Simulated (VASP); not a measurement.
# States at the surface and inside: W(100)

A slab of 9 layers with W(100) faces, relaxed. Computed with PBEsol in VASP (a plane-wave cutoff of 320 eV and 10 × 10 × 1 k-points). The curves give the density of states an atom of a layer. Energies come in steps of 0.2 eV.

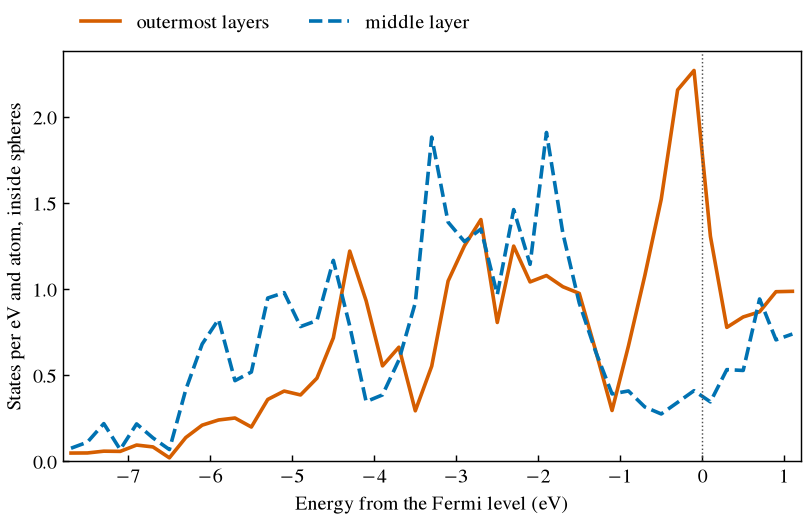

On average between −2 and 0 eV the outermost layers have 1.2 states per eV and atom, the middle layer 0.69. Between 0 and 1 eV the outermost layers have 0.96 states per eV and atom on average, the middle layer 0.61. The clean W(100) surface reconstructs in reality, which this small cell leaves out. Spin–orbit coupling is left out.

The run (VASP, SCF, PBEsol, W, 9 atoms, k-mesh 10×10×1, cutoff 320 eV) took 42 s on 4 MPI ranks of AMD EPYC 7R43 (Zen 3), shared host.
